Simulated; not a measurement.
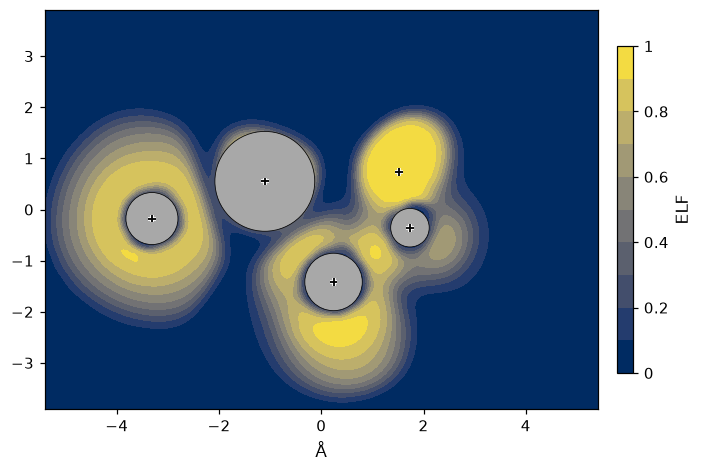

The ELF on a plane through atoms (crosses mark nuclei in the plane; grey discs cover the cores).

Method: isolated molecule in a Gaussian basis; Kohn-Sham density functional theory, functional PBE0.

Candidates:
A. CH₉GeN₃O
B. CH₃Cl₃SZr
C. C₃H₅Cl₃Si

> Which candidate gave the map?

Candidate B: CH₃Cl₃SZr on the plane of atoms S5, Zr6 and H9, which holds C, Cl, S, Zr and H. Zr6···H9 (2.62 Å): the ELF dips to about 0 between them. C–S (1.83 Å): the ELF peaks at about 0.90 between the atoms; a shared electron pair.

Timing: 3 timed runs behind this (inputs of 9 to 15 atoms) took 11 s of wall time each, on 2 threads of Arm Neoverse V1 or Arm Neoverse V2. The hosts were shared, and the program was a development build.
